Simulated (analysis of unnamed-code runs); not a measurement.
# H_i in C: formation energy and charge states

An H interstitial, placed in a void with 10 neighbours (H_i) in C (Fd3̄m), in a supercell of 64 atoms. The total energies were computed with PBEsol in SIESTA. Formation energies are given with chemical potentials of the pure elements. Each straight piece belongs to one charge state, whose charge is the slope; dots mark the transition levels.

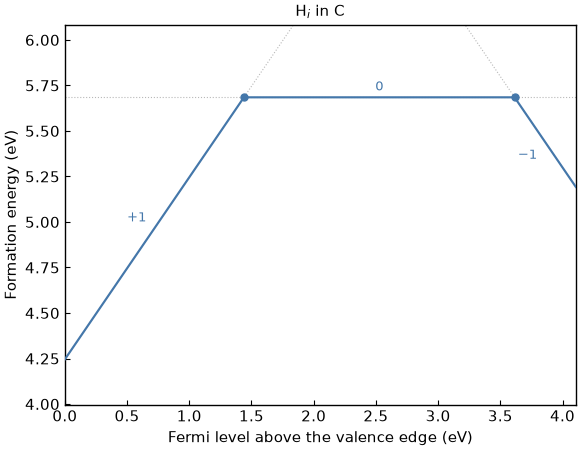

## Questions

1. Which charge state is the lowest with the Fermi level 1.6 eV above the valence edge, and what does the defect cost there?
2. Where is the level ε(0/−1)?

## Answers

1. 0, at 5.68 eV.
2. 3.61 eV above the valence edge, which is 0.49 eV below the conduction edge.

Charge states from +1 to −1 were run. Only this site was run; in some charge states another one may be lower. Charged states carry corrections for the periodic images and the potential's zero, of up to 0.44 eV. The gap of 4.11 eV is that of PBEsol, which is as a rule too small; with a hybrid functional levels can move by an eV or more too. The chemical potential of H is that of the pure element; where a compound with the host's elements holds it more firmly, the true limit is lower, which raises all these energies alike and leaves the levels alone.

Measured cost of this study's runs, whether or not they are used above (SIESTA, basis DZP), all on 1 thread of Arm Neoverse V1, shared host:

| run | level | formula | atoms | charge | runs | wall time |
| --- | --- | --- | --- | --- | --- | --- |
| SCF | PBEsol | C | 2 | 0 | 2 | 45 to 47 s each |
| SCF | PBEsol | C | 64 | 0 | 2 | 4.7 to 5.3 min each |
| relaxation | PBEsol | HC64 | 65 | +1 | 1 | 44 min |
| relaxation | PBEsol | HC64 | 65 | -1 | 1 | 51 min |
| relaxation | PBEsol, spin-polarised | HC64 | 65 | 0 | 1 | 68 min |
| SCF | PBEsol | HC64 | 65 | -1 | 1 | 8.2 min |
| SCF | PBEsol | HC64 | 65 | +1 | 1 | 8.1 min |
| SCF | PBEsol, spin-polarised | HC64 | 65 | 0 | 1 | 13 min |
